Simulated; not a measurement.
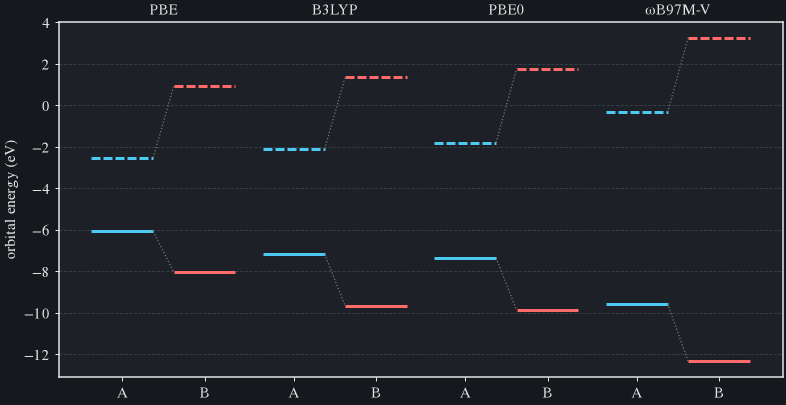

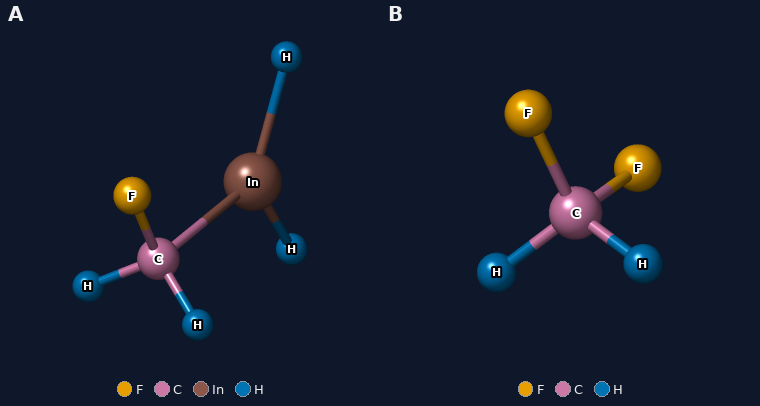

One change: A, CH₄FIn (SMILES F[CH2][InH2]), becomes B, CH₂F₂ (SMILES FCF). InH₂ on C is replaced by F. HOMO (solid) and LUMO (dashed) computed in def2-TZVPP at PBE0-D4/def2-TZVP geometries, both minima by their frequencies, gas phase. Empty levels above zero depend strongly on the basis.

**What does the change do to HOMO and LUMO?**

PBE: the HOMO falls by 1.96 eV, the LUMO rises by 3.45 eV, and the separation goes from 3.55 to 8.97 eV. B3LYP: the HOMO falls by 2.50 eV, the LUMO rises by 3.45 eV, and the separation goes from 5.07 to 11.03 eV. PBE0: the HOMO falls by 2.53 eV, the LUMO rises by 3.56 eV, and the separation goes from 5.56 to 11.66 eV. ωB97M-V: the HOMO falls by 2.78 eV, the LUMO rises by 3.60 eV, and the separation goes from 9.22 to 15.60 eV.

**Do the functionals agree on the effect?**

They agree on the direction for both levels; the HOMO shift lies between −2.78 and −1.96 eV and the LUMO shift between 3.45 and 3.60 eV, while the separations themselves differ by up to 6.6 eV between functionals.

Note: core potentials past krypton; spin-orbit coupling is left out, and with In it can shift these values.
